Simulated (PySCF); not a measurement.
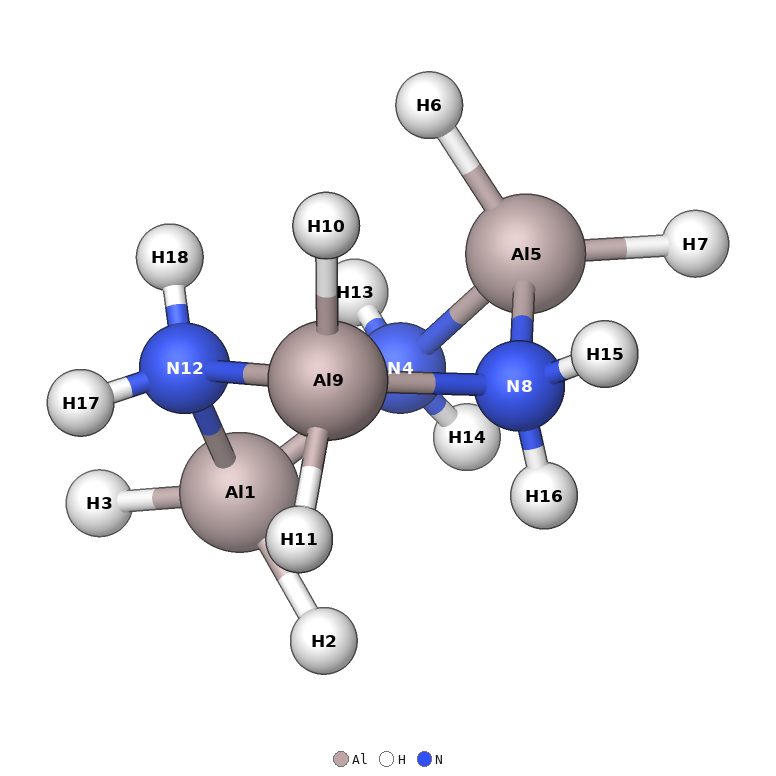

The computed structure is the end point of a PBE0-D3(BJ)/def2-SVP optimisation. No frequency run is at hand to confirm it as a minimum. Properties computed with B3LYP/pcJ-1 indirect spin-spin coupling, non-relativistic, gas phase (PySCF 2.14.0). Isotopes: 27Al, 1H, 15N.

Give the spin–spin coupling constants of these pairs, with the number of bonds between them: N8/H15, H2/N12, H3/N4, N4/H17, N8/H13, N8/H17.

```csv
pair,bonds apart,J (Hz)
"N8, H15",1,−63.4
"H2, N12",2,−7.8
"H3, N4",2,−4.7
"N4, H17",3,−1.8
"N8, H13",3,−1.3
"N8, H17",3,−1.7
```

The B3LYP/pcJ-1 indirect spin-spin coupling run behind this (18 atoms in its input) took 2.3 min on one thread of Arm Neoverse V1, with a peak memory of 1.3 GiB. The host was shared, so the time is rough.
